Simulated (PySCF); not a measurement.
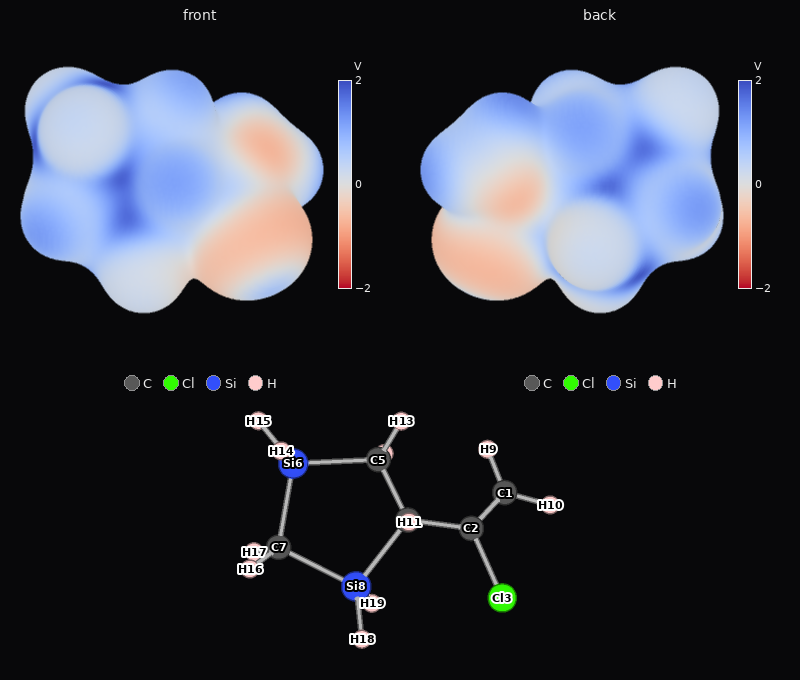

Figure. C5H11ClSi2 (SMILES C=C(Cl)[C@H]1C[SiH2]C[SiH2]1). The electrostatic potential painted on the density surface at 0.004 e/bohr³, seen from the front and from behind; the colour scale runs from red (negative) to blue (positive). The bare structure is drawn below in the same view.

Geometry: GFN2-xTB.

Level of theory: PBE0/pcSseg-1, SCF density, gas phase, non-relativistic in PySCF.

Input

```
{"job": {"kind": "nmr", "xc": "PBE0", "basis": "pcSseg-1"}, "charge": 0, "multiplicity": 1}
C      2.845222    -0.541996    -0.130601
C      1.673509    -1.141877    -0.244900
Cl     1.591516    -2.667673    -1.087902
C      0.337092    -0.686003     0.205698
C      0.344942     0.641344     0.965189
Si    -1.453151     1.244979     1.148165
C     -2.144344     0.674460    -0.536077
Si    -0.884879    -0.549509    -1.278389
H      2.944340     0.396115     0.384091
H      3.744072    -0.969476    -0.537677
H     -0.064982    -1.461575     0.868233
H      0.902920     1.379263     0.385991
H      0.862475     0.534776     1.919098
H     -2.129153     0.567415     2.261377
H     -1.513129     2.696837     1.343939
H     -3.121539     0.211730    -0.425613
H     -2.290257     1.519700    -1.204099
H     -1.471619    -1.849077    -1.606184
H     -0.182841     0.009818    -2.437799
```

Run with:

```sh
OMP_NUM_THREADS=1 python probes_run.py task.json out
```

> Where is the surface potential most negative and most positive?

The most negative region (about −0.6 V) lies over C1, C2 and Cl3, the most positive (about +1.8 V) over Si6 and Si8. Cl3 shows a σ-hole: about +0.6 V at the tip opposite its bond, against about −0.4 V on its flanks.

> How polar is the molecule by this calculation?

Its dipole moment is 1.80 D.

The PBE0/pcSseg-1 NMR shielding run behind this (19 atoms in its input) took 94 s of wall time on one thread of Arm Neoverse N1, with a peak memory of 1 GiB. The host was shared, so the time is rough.
